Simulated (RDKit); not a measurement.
**One shape, several levels: C2H6N2 (SMILES C1NCN1)**

Aim: a comparison of 3 runs (MMFF94, UFF, extended Hückel) of C2H6N2. 

The calculation is run with RDKit 2026.09.1.

## Step 1: The molecule

The species is C2H6N2 (10 atoms), meant as a singlet with charge 0. As SMILES, `C1NCN1`. The coordinates come from a GFN2-xTB relaxation.

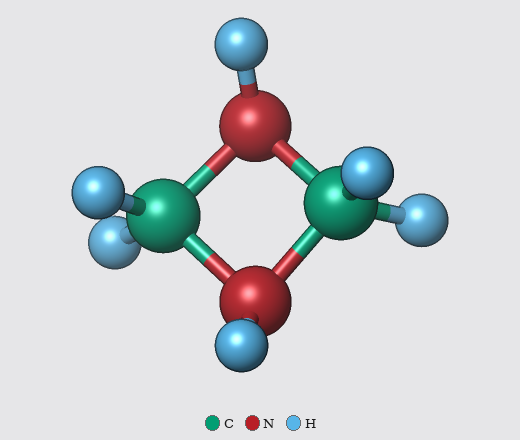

The structure, seen from a chosen angle (carbon teal, nitrogen red, hydrogen blue).

## Step 2: A single-point energy at MMFF94 (run 1)

mol.sdf reads:

```

     RDKit          3D

 10 10  0  0  0  0  0  0  0  0999 V2000
   -0.4234    0.7397   -0.5702 C   0  0  0  0  0  0  0  0  0  0  0  0
    0.0248    0.6856    0.8208 N   0  0  0  0  0  0  0  0  0  0  0  0
    0.2302   -0.7530    0.6568 C   0  0  0  0  0  0  0  0  0  0  0  0
   -0.5158   -0.7195   -0.6003 N   0  0  0  0  0  0  0  0  0  0  0  0
    0.2935    1.1826   -1.2809 H   0  0  0  0  0  0  0  0  0  0  0  0
   -1.3952    1.2311   -0.6867 H   0  0  0  0  0  0  0  0  0  0  0  0
    0.8494    1.2302    1.0432 H   0  0  0  0  0  0  0  0  0  0  0  0
   -0.2681   -1.3452    1.4319 H   0  0  0  0  0  0  0  0  0  0  0  0
    1.2820   -1.0759    0.5766 H   0  0  0  0  0  0  0  0  0  0  0  0
   -0.0774   -1.1758   -1.3911 H   0  0  0  0  0  0  0  0  0  0  0  0
  2  1  1  0
  3  2  1  0
  4  3  1  0
  4  1  1  0
  5  1  1  0
  6  1  1  0
  7  2  1  0
  8  3  1  0
  9  3  1  0
 10  4  1  0
M  END
$$$$
```

job.py reads:

```python
import json
import numpy as np
from rdkit import Chem
from rdkit.Chem import AllChem

mol = Chem.MolFromMolFile("mol.sdf", removeHs=False)
symbols = [a.GetSymbol() for a in mol.GetAtoms()]
start = mol.GetConformer().GetPositions().copy()

props = AllChem.MMFFGetMoleculeProperties(mol, mmffVariant="MMFF94")
ff = AllChem.MMFFGetMoleculeForceField(mol, props)
e = ff.CalcEnergy()
g = np.array(ff.CalcGrad()).reshape(-1, 3)
print(f"MMFF94 energy {e:.5f} kcal/mol, gradient norm {np.linalg.norm(g):.4f} kcal/mol/angstrom")
print("atom  type  charge   gradient")
for i, a in enumerate(symbols):
    print(f"{a:<2}{i + 1:<3} {props.GetMMFFAtomType(i):4d} {props.GetMMFFPartialCharge(i):8.4f}  " + " ".join(f"{c:9.4f}" for c in g[i]))
names = ["Bond", "Angle", "StretchBend", "Oop", "Torsion", "VdW", "Ele"]
terms = []
for name in names:
    for other in names:
        getattr(props, f"SetMMFF{other}Term")(other == name)
    terms.append(AllChem.MMFFGetMoleculeForceField(mol, props).CalcEnergy())
    print(f"{name:<12} {terms[-1]:11.5f} kcal/mol")
json.dump(dict(symbols=symbols, start=start.tolist(), energy=e, gradient=g.tolist(), charges_other=[props.GetMMFFPartialCharge(i) for i in range(len(symbols))], atom_types=[str(props.GetMMFFAtomType(i)) for i in range(len(symbols))], energy_term_names=names, energy_terms=terms), open("results.json", "w"))
```

Run with:

```bash
$ python job.py
```

Standard output:

```text
MMFF94 energy -25.85840 kcal/mol, gradient norm 44.8754 kcal/mol/angstrom
atom  type  charge   gradient
C 1     20   0.4192     4.5088  -11.1839    9.3911
N 2      8  -0.7792     9.9534   17.7683   16.4507
C 3     20   0.4192    -5.5773   11.5238   -9.4328
N 4      8  -0.7792    -3.4694  -17.5703  -19.1104
H 5      5   0.0000     1.4424    3.7343   -4.2512
H 6      5   0.0000    -1.9437   -2.2658    2.9480
H 7     23   0.3600    -2.1344    2.1104    3.6141
H 8      5   0.0000    -3.8188    1.8724   -0.3977
H 9      5   0.0000     5.0265   -3.6362    1.7539
H 10    23   0.3600    -3.9876   -2.3529   -0.9657
Bond             0.16335 kcal/mol
Angle            0.93400 kcal/mol
StretchBend     -0.04032 kcal/mol
Oop              0.00000 kcal/mol
Torsion          7.64906 kcal/mol
VdW              0.95141 kcal/mol
Ele            -35.51589 kcal/mol
```

Wall time 0.22 s (1 thread of Arm Neoverse V1, shared host).

## Step 3: The energy at UFF (run 2)

mol.xyz reads:

```xyz
10

C     -0.423400     0.739740    -0.570170
N      0.024810     0.685620     0.820750
C      0.230150    -0.752960     0.656790
N     -0.515750    -0.719530    -0.600260
H      0.293510     1.182580    -1.280940
H     -1.395220     1.231120    -0.686730
H      0.849390     1.230240     1.043150
H     -0.268090    -1.345180     1.431940
H      1.281970    -1.075880     0.576610
H     -0.077370    -1.175770    -1.391140
```

ff.py reads:

```python
# UFF energy with RDKit
import json
import numpy as np
from rdkit import Chem
from rdkit.Chem import AllChem
from rdkit.Chem import rdDetermineBonds

mol = Chem.MolFromXYZFile("mol.xyz")
rdDetermineBonds.DetermineBonds(mol, charge=0)
print("perceived SMILES:", Chem.MolToSmiles(Chem.RemoveHs(mol)))
symbols = [a.GetSymbol() for a in mol.GetAtoms()]
start = mol.GetConformer().GetPositions().copy()

ff = AllChem.UFFGetMoleculeForceField(mol)
e = ff.CalcEnergy()
g = np.array(ff.CalcGrad()).reshape(-1, 3)
print(f"UFF energy {e:.5f} kcal/mol, gradient norm {np.linalg.norm(g):.4f} kcal/mol/angstrom")
json.dump(dict(symbols=symbols, start=start.tolist(), energy=e, gradient=g.tolist()), open("results.json", "w"))
```

Run with:

```bash
$ python ff.py
```

Standard output:

```text
perceived SMILES: C1NCN1
UFF energy 99.27597 kcal/mol, gradient norm 135.6150 kcal/mol/angstrom
```

Wall time 0.2 s (1 thread of Arm Neoverse V1, shared host).

## Step 4: Energy and one-electron properties at extended Hückel (run 3)

mol.xyz is that of step 3.

run.py reads:

```python
import json
import numpy as np
from rdkit import Chem
from rdkit.Chem import AllChem
from rdkit.Chem import rdDetermineBonds
from rdkit.Chem import rdEHTTools

mol = Chem.MolFromXYZFile("mol.xyz")
symbols = [a.GetSymbol() for a in mol.GetAtoms()]
start = mol.GetConformer().GetPositions().copy()

ok, res = rdEHTTools.RunMol(mol, keepOverlapAndHamiltonianMatrices=True)
if not ok:
    raise RuntimeError("the extended Hueckel run failed")
eps = np.array(res.GetOrbitalEnergies())
nel = res.numElectrons
homo = (nel + 1) // 2 - 1
print(f"{res.numOrbitals} orbitals, {nel} valence electrons, sum of one-electron energies {res.totalEnergy:.4f} eV")
for i in range(max(0, homo - 3), min(len(eps), homo + 4)):
    print(f"{i + 1:4d} {eps[i]:10.4f} eV", "(HOMO)" if i == homo else "(LUMO)" if i == homo + 1 else "")
q = np.array(res.GetAtomicCharges())
print("Mulliken charges:", " ".join(f"{a}{i + 1}={c:+.3f}" for i, (a, c) in enumerate(zip(symbols, q))))
op = res.GetReducedOverlapPopulationMatrix()
pairs = [(k, i, op[i * (i + 1) // 2 + k]) for i in range(len(symbols)) for k in range(i) if abs(op[i * (i + 1) // 2 + k]) > 0.1]
print("reduced overlap populations above 0.1")
for k, i, p in pairs:
    print(f"  {symbols[k]}{k + 1}-{symbols[i]}{i + 1} {p:7.3f}")
json.dump(dict(symbols=symbols, start=start.tolist(), energy=res.totalEnergy * 23.060548, homo=eps[homo], lumo=eps[homo + 1] if homo + 1 < len(eps) else None, orbital_energies=eps.round(4).tolist(), charges_mulliken=q.tolist(), bond_orders=[[k + 1, i + 1, round(p, 4)] for k, i, p in pairs], nel=nel), open("results.json", "w"))
```

Run with:

```bash
$ python run.py
```

Standard output:

```text
22 orbitals, 24 valence electrons, sum of one-electron energies -442.1509 eV
   9   -14.9514 eV
  10   -14.0537 eV
  11   -13.1192 eV
  12   -12.6738 eV (HOMO)
  13    -1.6810 eV (LUMO)
  14     0.1019 eV
  15     1.7669 eV
Mulliken charges: C1=+0.507 N2=-0.727 C3=+0.507 N4=-0.726 H5=-0.005 H6=-0.006 H7=+0.230 H8=-0.006 H9=-0.005 H10=+0.230
reduced overlap populations above 0.1
  C1-N2   0.648
  C1-C3  -0.107
  N2-C3   0.648
  C1-N4   0.648
  N2-N4  -0.106
  C3-N4   0.649
  C1-H5   0.783
  C1-H6   0.798
  N2-H7   0.733
  C3-H8   0.798
  C3-H9   0.783
  N4-H10   0.733
```

Run time: 0.2 s. Hardware: 1 thread of Arm Neoverse V1, shared host.

Atomic charges (e):

```
atom  Mulliken
  C1    +0.507
  N2    -0.727
  C3    +0.507
  N4    -0.726
  H5    -0.005
  H6    -0.006
  H7    +0.230
  H8    -0.006
  H9    -0.005
 H10    +0.230
```

## Step 5: All runs side by side

```
run            level        task  energy (Eh)  largest force (eV/Å)  wall time
  1           MMFF94      energy    -0.041208                 1.136     0.22 s
  2              UFF      energy     0.158206                 2.917      0.2 s
  3  extended Hückel  properties   -16.248744                     –      0.2 s
```

## Step 6: Results

| quantity | value |
| --- | --- |
| run 3: sum of orbital energies | -16.24874 Eh |
| run 3: HOMO energy | -12.67 eV |
| run 3: LUMO energy | -1.68 eV |
| run 3: HOMO–LUMO gap | 10.99 eV |

**Reading.** Force-field and semi-empirical energies have zeros of their own, so their totals don't compare. All runs together took 0.62 s, the longest 0.22 s.
